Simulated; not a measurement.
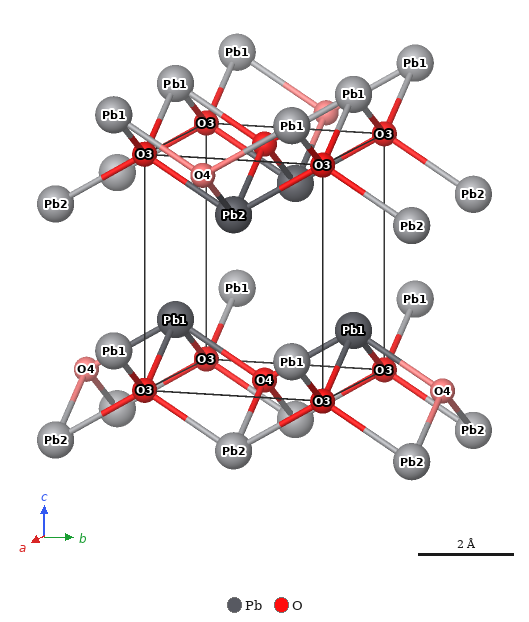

Fig. 1: The structure (ball-and-stick view of the cell of the calculation, seen slightly off an axis; neighbours outside the cell are drawn fainter; atoms are numbered from 1 in the order of the input). Near neighbours in the crystal (not all of them lie inside the picture): Pb has 4 O at 2.32 Å; O has 4 Pb at 2.32 Å.

## Single-point calculation, with input and output: PbO

System: PbO (4 atoms in the cell).
Method: DFT PBEsol, scalar-relativistic, plane waves, PAW, no spin polarisation.

The structure was built on a prototype by a generator; it need not be a known phase. It belongs to a series of runs on one base structure; here: band edges and mean potential of the bulk. Figures and captions count atoms from 1; the log counts them from 0 in places.

The program's output:
```
Engine: dft, aarch64-unknown-linux-gnu
Pseudopotentials: kind: paw
Pseudopotential: Pb, paw, valence charge 14, recommended cutoff 420 eV (normal), Pb.paw
Pseudopotential: O, paw, valence charge 6, recommended cutoff 420 eV (normal), O.paw
Functional definition: PBEsol
  exchange = pbesol_x
  correlation = pbesol_c
Crystal: 4 atoms, lattice volume = 80.717 Å³
Basis set: ecut = 420 eV, 1577 PW (Γ), exchange–correlation on 54×54×72 points (8 copies of the dense FFT grid, shifted against one another)
Bands: 24, of which v1, the nominal top of the filled ones, is band 20 counted from 1 (19 counted from 0)
Symmetry: 16 space group operations
Space group: P4/nmm (ITA 129), of the structure as read, at distance tolerance 4.3e-5 Å
k-points: 60 of 384
Non-local potential: Pb, projectors of the file, l = 0: 2, l = 1: 2, l = 2: 2, l = 3: 2
Non-local potential: O, projectors of the file, l = 0: 2, l = 1: 2, l = 2: 1
PAW form: soft (Blöchl's): semilocal exchange-correlation on the pseudo side does not see the compensation charge
PAW frozen core: Pb, regenerated for the run's functional, and the local potential with it (the file was generated under x = pbe(κ = 0.804, μ = 0.2195149727645171), c = pbe(β = 0.06672455060314922))
PAW frozen core: O, regenerated for the run's functional, and the local potential with it (the file was generated under x = pbe(κ = 0.804, μ = 0.2195149727645171), c = pbe(β = 0.06672455060314922))
PAW one-centre angular grid: Pb, 590 points (default); XC on 64 Gauss nodes
PAW one-centre angular grid: O, 110 points (default); XC on 64 Gauss nodes
Initial density: superposition of atomic densities (neutral atoms: chi_scale 0, normalization atom), corrected by the library's trained network
Initial wavefunctions: pseudopotential atomic-orbital guess
Functional: x = pbesol(κ = 0.804, μ = 0.12345679012345678), c = pbesol(β = 0.046)
SCF iter   1: F=—  HF=-24630.935038 eV  |F-HF|=—  |Δ(HF+E_count)|=         —  Δρ=1.31e-2  dr2=1.35e-1  ethr=1.77e-3  ⟨swp⟩=6.2  Hψ=6591  notcnv=0
preconditioner: auto → Resta (q_TF=auto, 2.427 Å⁻¹)  ε∞=4.0  [insulator: Δε(μ)=1.083 eV  Ē_g=15.180 eV  σ=0.020 eV  W_gap=1.00  n_scr=18 (ndim 8)  ℏωp=26.1 eV  f_vac=0.041  D(μ)=0.00/eV (n_scr^D=0)  ε∞_Penn≈4.0]
SCF iter   2: F=—  HF=-24630.914416 eV  |F-HF|=—  |Δ(HF+E_count)|=   2.06e-2  Δρ=5.77e-3  dr2=2.36e-2  ethr=3.38e-4  ⟨swp⟩=2.4  Hψ=2543  notcnv=0
SCF iter   3: F=—  HF=-24630.909614 eV  |F-HF|=—  |Δ(HF+E_count)|=   4.80e-3  Δρ=9.11e-4  dr2=5.31e-4  ethr=5.89e-5  ⟨swp⟩=2.1  Hψ=2049  notcnv=0
SCF iter   4: F=—  HF=-24630.909612 eV  |F-HF|=—  |Δ(HF+E_count)|=   1.63e-6  Δρ=2.41e-4  dr2=5.32e-5  ethr=1.33e-6  ⟨swp⟩=2.0  Hψ=2538  notcnv=0
SCF iter   5: F=—  HF=-24630.909594 eV  |F-HF|=—  |Δ(HF+E_count)|=   1.85e-5  Δρ=5.55e-5  dr2=3.47e-6  ethr=1.33e-7  ⟨swp⟩=2.0  Hψ=1871  notcnv=0
SCF iter   6: F=—  HF=-24630.909595 eV  |F-HF|=—  |Δ(HF+E_count)|=   9.64e-7  Δρ=2.17e-5  dr2=5.74e-7  ethr=8.66e-9  ⟨swp⟩=2.4  Hψ=2051  notcnv=0
SCF iter   7: F=-24630.909595 eV  HF=-24630.909595 eV  |F-HF|=5.33e-9  |Δ(HF+E_count)|=   1.83e-7  Δρ=2.93e-6  dr2=6.44e-9  ethr=2.50e-10  ⟨swp⟩=7.4  Hψ=7016  notcnv=0
SCF 1 converged in 7 iterations: F = -24630.909595 eV  dr2 = 6.44e-9
  greatest PAW one-centre occupation: 0.983 electrons in one spin orbital (limit 2), on the Pb atom at site 1 (counted from 0), in its partial waves of l = 2
NSCF: frozen V_eff on 40 k-points
NSCF: frozen V_eff on 40 k-points
NSCF: frozen V_eff on 40 k-points
NSCF: frozen V_eff on 21 k-points
NSCF: frozen V_eff on 6 k-points
NSCF: frozen V_eff on 16 k-points
NSCF: frozen V_eff on 16 k-points
NSCF: frozen V_eff on 16 k-points
NSCF: frozen V_eff on 10 k-points
NSCF: frozen V_eff on 17 k-points
NSCF: frozen V_eff on 3 k-points
NSCF: frozen V_eff on 3 k-points
SCF converged after 7 iterations
Free energy (F): -24630.909595 eV
Harris-Foulkes:  -24630.909595 eV  (|F-HF|=5.33e-9)
Internal energy: -24630.909595 eV  (E = F + TS)
E sigma→0 (E₀):  -24630.909595 eV
Fermi energy:    8.783114 eV
--- Per-component energies (eV) ---
  E_band       = -116.366387
  E_kinetic    = 926.523659
  E_local      = -3173.443213  (includes V_loc(G=0)·N_el)
  E_nonlocal   = 802.939662
  E_hartree    = 1261.600052
  E_xc         = -582.740253
  E_vxc        = -451.251942  (∫ρ·V_xc dr)
  E_paw        = -20817.563474  (= ΣΔE_a)
  E_vpaw       = -744.341847  (= ΣTr[D̂ρ^β])
  E_aug_tail   = 0.004820  (compensation charges beyond the density's cutoff)
  E_ewald      = -3048.425656
  E_core_change = 0.194809  (= ΣΔE_core)
  E_smearing   = -0.000000  (= −TS)
  E_closure    = -0.000000  (closes the sum)
  Σ components = -24630.909595   (vs F -24630.909595, Δ=0.00e0)
--- Forces (eV/Å), atoms counted from 1 ---
  atom   1  Pb     0.00000000     0.00000000    -0.00072780
  atom   2  Pb    -0.00000000     0.00000000     0.00072780
  atom   3  O     -0.00000000     0.00000000     0.00000000
  atom   4  O      0.00000000     0.00000000    -0.00000000
  max |Σ_I F_I| component: 0.00e0 eV/Å
--- Stress (GPa, compression-positive) ---
        0.004703       0.000000      -0.000000
        0.000000       0.004703      -0.000000
       -0.000000      -0.000000       0.037054
  P = ⅓ Tr σ = 0.0155 GPa (0.155 kbar)
--- Band table (eV; the first three rows and the last of 60) ---
  k-point 0: bands = ["-10.1367", "-9.6008", "-7.7752", "-7.7752", "-7.7079", "-7.7022", "-7.6149", "-7.5489", "-7.5489", "-7.5402", "-7.5171", "-6.1543", "0.9410", "1.5687", "3.8835", "3.8835", "6.4747", "6.4996", "6.4996", "8.1562", "10.4186", "13.4356", "13.8364", "13.8364"]
  k-point 1: bands = ["-10.1312", "-9.5974", "-7.7652", "-7.7652", "-7.7094", "-7.6982", "-7.6098", "-7.5609", "-7.5609", "-7.5435", "-7.5222", "-6.1511", "0.3448", "2.3305", "3.9186", "3.9186", "6.4647", "6.4939", "6.4939", "8.0076", "10.2217", "13.1405", "13.1405", "13.3285"]
  k-point 2: bands = ["-10.1203", "-9.5904", "-7.7407", "-7.7407", "-7.7238", "-7.6768", "-7.5974", "-7.5895", "-7.5895", "-7.5518", "-7.5347", "-6.1449", "-0.2020", "3.2851", "3.9912", "3.9912", "6.4459", "6.4805", "6.4805", "7.5583", "10.0333", "12.4585", "12.4585", "12.7265"]
  k-point 59: bands = ["-9.7609", "-9.7609", "-7.6450", "-7.6450", "-7.6012", "-7.6012", "-7.5874", "-7.5874", "-7.5616", "-7.5616", "-6.6762", "-6.6762", "-0.0227", "-0.0227", "4.3067", "4.3067", "5.9703", "5.9703", "7.1308", "7.1308", "11.6217", "11.6217", "12.7505", "12.7505"]
```

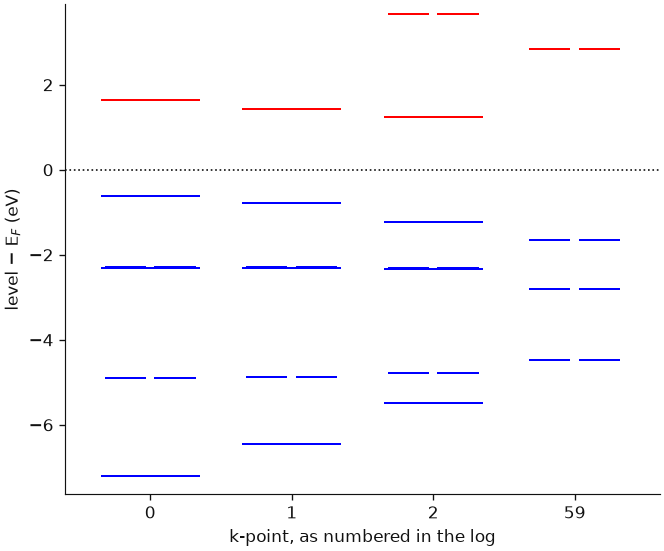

Fig. 2: Kohn–Sham levels near the Fermi level (dotted) at the few k-points that the log prints; levels within 0.02 eV of each other stand side by side. Among these points the highest filled and lowest empty levels are 1.88 eV apart; the gap on the full mesh, 1.23 eV, has an edge at a point that isn't printed.

This output came from the following input.

The input:
```yaml
crystal:
  lattice:
    - [3.9879609043, 0.0, 0.0]
    - [0.0, 3.9879609043, 0.0]
    - [0.0, 0.0, 5.0753363984]
  atoms:
    - { symbol: Pb, position: [0.5, 0.0, 0.2333400086] }
    - { symbol: Pb, position: [0.0, 0.5, 0.7666599914] }
    - { symbol: O, position: [0.0, 0.0, 0.0] }
    - { symbol: O, position: [0.5, 0.5, 0.0] }
basis:
  ecutwfc: 420
kpoints:
  mp_grid: { grid: [8, 8, 6] }
  band_path: { path: [VBM, CBM], npoints: 2 }
hamiltonian:
  xc: pbesol
scf:
  occupations: { method: gaussian, width: 0.02 }
output:
  forces: true
  stress: true
  eigenvalues: true
```

Run as:
```bash
dft run input.yaml --threads 2 --pin off --max-ram 5632MiB --backend cpu --events-out ev --progress --plain --runs-dir out
```

Results in brief:

```csv
quantity,value
outcome,converged
space group (tolerance 0.01 Å),P4/nmm (129)
electrons treated,40
free energy,−24630.9096 eV
Fermi energy,8.783 eV
gap on the k-point mesh,1.23 eV
gap on the band path,1.23 eV
pressure,0.02 GPa
largest force (length of the vector),0.001 eV/Å
hardware,"2 threads of Arm Neoverse V1, 24 GiB of memory available, shared host"
wall time,8.2 s (CPU time 16 s)
peak memory,0.38 GiB
```

Spin–orbit coupling is left out, which matters for Pb.
